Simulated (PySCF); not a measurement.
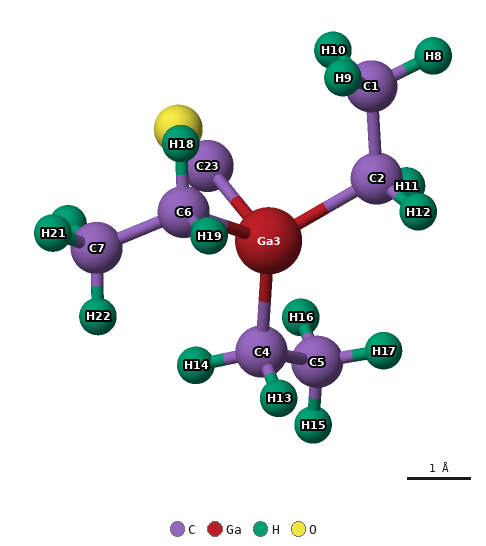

The structure as given in the input (ball-and-stick view, seen at a tilt; atoms are numbered from 1 in the order of the input). Sticks mark near contacts.

## Run report: C7H15GaO, NMR shielding calculation

- system: C7H15GaO
- method: GIAO PBE0/pcSseg-1 NMR shielding, non-relativistic, gas phase (PySCF 2.14.0)

The geometry comes from this level: PBE0-D3(BJ)/ma-def2-SVP. Figures and captions count atoms from 1; the log counts them from 0 in places.

The input
```
{"job": {"kind": "nmr", "xc": "PBE0", "basis": "pcSseg-1", "pop": false}, "charge": 0, "multiplicity": 1}
C     -0.840712     2.865093     0.289075
C     -1.141045     1.621190    -0.542161
Ga     0.018018     0.037859    -0.170344
C     -0.553367    -1.758604    -0.830184
C     -2.061289    -1.983143    -0.895226
C      1.938934     0.329790     0.293212
C      2.666030    -0.885245     0.862295
H     -1.466630     3.727766     0.002455
H      0.210021     3.181597     0.187240
H     -1.014057     2.694916     1.365788
H     -2.202202     1.333190    -0.443606
H     -1.005567     1.846272    -1.616311
H     -0.114368    -1.861425    -1.839846
H     -0.066488    -2.545249    -0.227869
H     -2.325577    -2.972778    -1.306305
H     -2.533239    -1.919024     0.100378
H     -2.559592    -1.229295    -1.525987
H      2.028056     1.193307     0.974972
H      2.426601     0.654374    -0.644546
H      2.230764    -1.216944     1.820720
H      3.735210    -0.688773     1.053246
H      2.614354    -1.748890     0.179702
C     -0.706075    -0.267041     1.988580
O     -1.069513    -0.409440     3.044643
```

The first line tells a small driver script what to run in PySCF; the rest is the geometry in Å.

Launch command:
```bash
OMP_NUM_THREADS=1 python <driver script> task.json out
```

The program's output
```
coarse grid: 85936 points
cycle   1  E = -2274.7095642348  dE = -5.919e-02  |g| = 1.207e+00  |ddm| = 4.285e+00
cycle   2  E = -2274.3417768451  dE =  3.678e-01  |g| = 1.860e+00  |ddm| = 1.753e+00
cycle   3  E = -2274.8839199102  dE = -5.421e-01  |g| = 4.336e-01  |ddm| = 1.135e+00
cycle   4  E = -2274.9172021087  dE = -3.328e-02  |g| = 8.238e-02  |ddm| = 2.374e-01
cycle   5  E = -2274.9182260035  dE = -1.024e-03  |g| = 1.309e-02  |ddm| = 5.519e-02
cycle   6  E = -2274.9182631640  dE = -3.716e-05  |g| = 4.353e-03  |ddm| = 1.725e-02
cycle   7  E = -2274.9182672121  dE = -4.048e-06  |g| = 8.947e-04  |ddm| = 3.504e-03
final grid: 183536 points
cycle   8  E = -2274.9182517749  dE = -8.581e-08  |g| = 1.076e-03  |ddm| = 3.974e-03
cycle   9  E = -2274.9182514649  dE =  3.100e-07  |g| = 1.667e-03  |ddm| = 1.811e-03
cycle  10  E = -2274.9182520001  dE = -5.352e-07  |g| = 3.731e-04  |ddm| = 9.965e-04
cycle  11  E = -2274.9182520270  dE = -2.692e-08  |g| = 3.616e-05  |ddm| = 2.328e-04
cycle  12  E = -2274.9182520273  dE = -2.769e-10  |g| = 5.283e-06  |ddm| = 3.271e-05
```

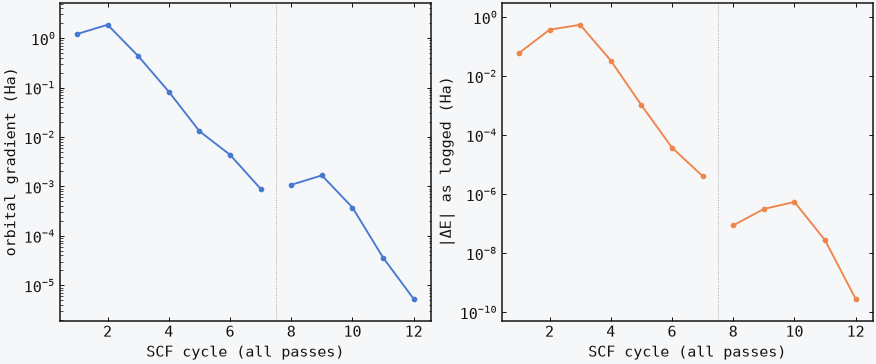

Convergence of the self-consistent field: orbital gradient and size of the energy change against the SCF cycle. The dotted line marks the change from a coarse to the final integration grid. The first 7 cycles use a coarse grid, the final grid takes over at cycle 8, and the field converges after 12 cycles in all.

```
converged SCF energy = -2274.9182520273

GIAO shielding tensors (ppm)
atom      isotropic    diamagn.    paramagn.     s11        s22        s33       span
  0 C      170.101     244.777     -74.675    160.512    164.675    185.117     24.605
  1 C      182.348     253.036     -70.688    172.122    180.913    194.010     21.888
  2 Ga    1322.387    2640.259   -1317.871   1292.741   1335.516   1338.905     46.164
  3 C      182.445     253.010     -70.565    171.841    181.568    193.925     22.084
  4 C      170.234     244.654     -74.420    161.023    164.678    185.000     23.977
  5 C      182.438     252.962     -70.524    171.994    181.103    194.217     22.223
  6 C      170.153     244.857     -74.704    160.723    164.686    185.049     24.326
  7 H       29.736      26.822       2.914     24.163     26.884     38.162     13.999
  8 H       30.096      29.968       0.128     24.820     29.781     35.688     10.868
  9 H       30.518      30.301       0.218     25.743     29.622     36.190     10.448
 10 H       30.625      32.631      -2.006     24.983     30.461     36.432     11.450
 11 H       31.199      32.174      -0.975     25.857     29.822     37.920     12.063
 12 H       31.181      32.216      -1.035     25.737     29.932     37.874     12.137
 13 H       30.643      32.693      -2.051     25.046     30.459     36.423     11.377
 14 H       29.752      26.830       2.922     24.165     26.923     38.168     14.003
 15 H       30.506      30.270       0.237     25.728     29.626     36.165     10.437
 16 H       30.119      29.879       0.240     24.902     29.693     35.761     10.860
 17 H       30.628      32.646      -2.017     25.019     30.435     36.431     11.412
 18 H       31.205      32.194      -0.989     25.817     29.876     37.922     12.104
 19 H       30.521      30.366       0.155     25.745     29.627     36.190     10.446
 20 H       29.752      26.943       2.809     24.171     26.907     38.179     14.007
 21 H       30.120      30.023       0.097     24.867     29.773     35.719     10.852
 22 C      -12.319     263.754    -276.073   -152.860   -152.737    268.641    421.502
 23 O      -89.276     403.357    -492.633   -322.665   -322.025    376.862    699.527
```

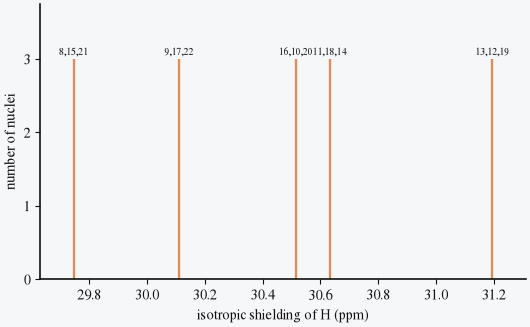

Isotropic shieldings of the hydrogen nuclei in this fixed geometry, labelled by atom number; shielding grows to the right, so chemical shift grows to the left. The least shielded is H8 (29.7 ppm), the most shielded H19 (31.2 ppm).

Summary

| quantity | value |
| --- | --- |
| outcome | converged |
| total energy | −2274.918252 hartree |
| HOMO | −6.80 eV |
| LUMO | −1.73 eV |
| dipole moment | 1.04 D |
| isotropic shielding, C | −12.3 to 182.4 ppm |
| isotropic shielding, Ga | 1322.4 ppm |
| isotropic shielding, H | 29.7 to 31.2 ppm |
| isotropic shielding, O | −89.3 ppm |
| hardware | 1 CPU thread, shared host |
| wall time | 59 s |
| peak memory | 1.4 GiB |

Remarks

Spin–orbit coupling is left out, which matters for the heavy atoms.
